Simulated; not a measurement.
## Electronic structure of Ge2H4O (SMILES [GeH][O][GeH3]) in real space

```xyz
7

Ge   -2.5649    0.6802    1.2887
Ge    0.0688    0.4119   -0.6608
O    -1.6990    0.4469   -0.2731
H    -1.2393    0.8465    2.2363
H     0.3378    1.5449   -1.6797
H     0.8792    0.6229    0.6415
H     0.3721   -0.9673   -1.2935
```

Geometry: B3LYP/6-31G*.

Level of theory: isolated molecule in a Gaussian basis; Kohn-Sham density functional theory, functional PBE0.

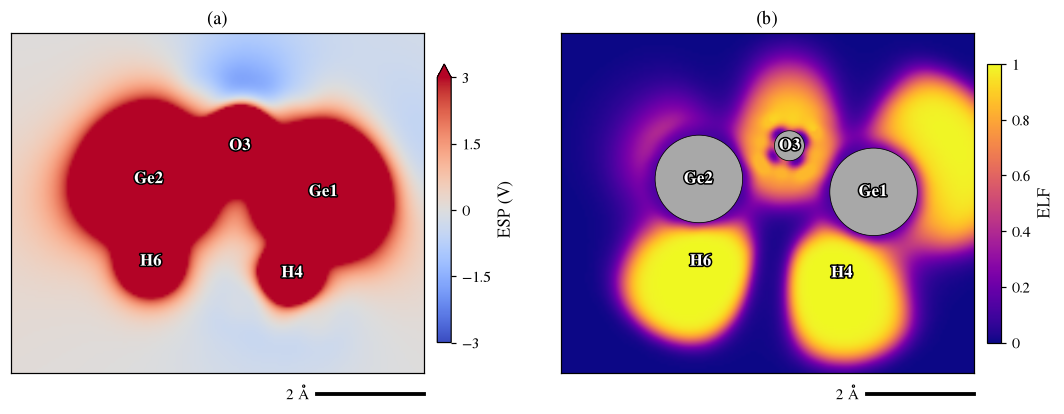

Figure 1. (a) molecular electrostatic potential; (b) electron localisation function on the plane of atoms O3, Ge1 and H4. Grey discs cover the atomic cores in the ELF map.

**What do the fields say about this system?**

- Atoms in the plane: Ge, O and H.
- Ge–O (1.80 Å): the ELF peaks at about 0.85 in the valence shell of O, 0.5 Å from its nucleus, and is about 0.30 at the midpoint.
- Ge–H (1.55 Å): the ELF climbs to about 1 towards the hydrogen.
- The ELF also peaks beside O3, away from the bonds: lone-pair regions.
- In this plane, outside the dense part of the molecule, the potential is most negative (−1.7 V) near O3.

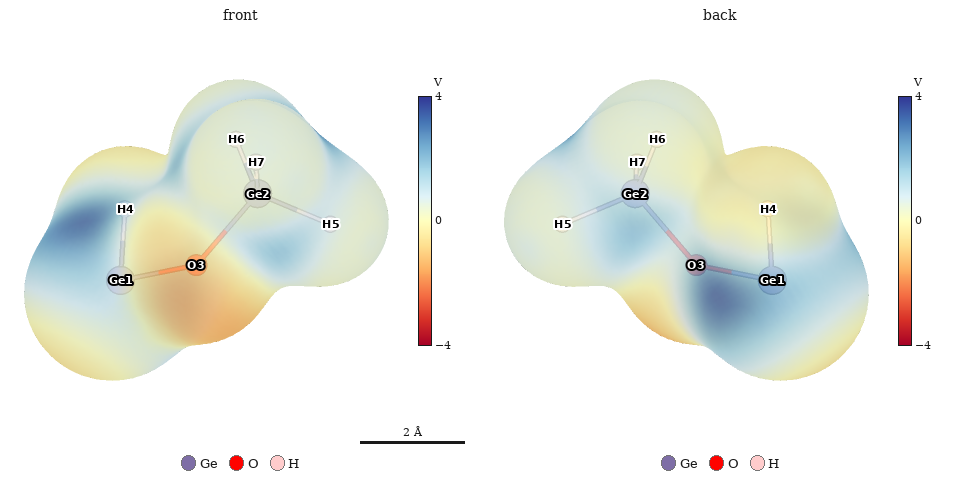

Figure 2. The electrostatic potential painted on the density surface at 0.004 e/bohr³, seen from the front and from behind; the colour scale runs from red (negative) to blue (positive).

**Describe the electrostatic potential map.**

The most negative region (about −1.5 V, or −35 kcal/mol for a unit charge) lies over O3, the most positive (about +3.2 V, or +74 kcal/mol for a unit charge) over Ge1. O3 is a likely acceptor of a hydrogen bond.

**How polar is the molecule by this calculation?**

Its dipole moment is 0.89 D.

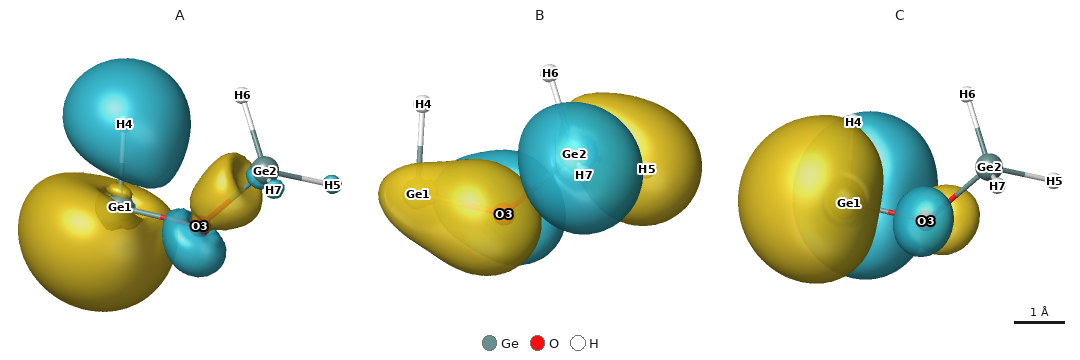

Figure 3. Three frontier orbitals at ±0.08 Å⁻³ᐟ² (yellow and cyan are the two phases), in no order.

**Order the three orbitals by energy and name them.**

B is the HOMO−1 (−8.82 eV). It lies mainly on O3 (about 45 %), Ge2 (about 20 %), H7 (about 15 %), H5 (about 15 %) and Ge1 (about 10 %). A is the HOMO (−6.77 eV). Its weight (Hirshfeld) is mainly on Ge1 (about 65 %), H4 (about 25 %) and O3 (about 5 %). C is the LUMO (−2.32 eV). By Hirshfeld shares it lies mainly on Ge1 (about 85 %) and O3 (about 10 %).

**What is the HOMO–LUMO gap?**

4.45 eV between the orbital energies.

Cost: the run behind this (7 atoms in its input) took 11 s of wall time on one thread of Intel Xeon at 2.7 GHz. Launch command: `dft run input.yaml --threads 1 --pin off --max-ram 2610MiB --events-out events.jsonl --progress --plain --runs-dir runs`. The host was shared, so the time is rough. The program was a development build.
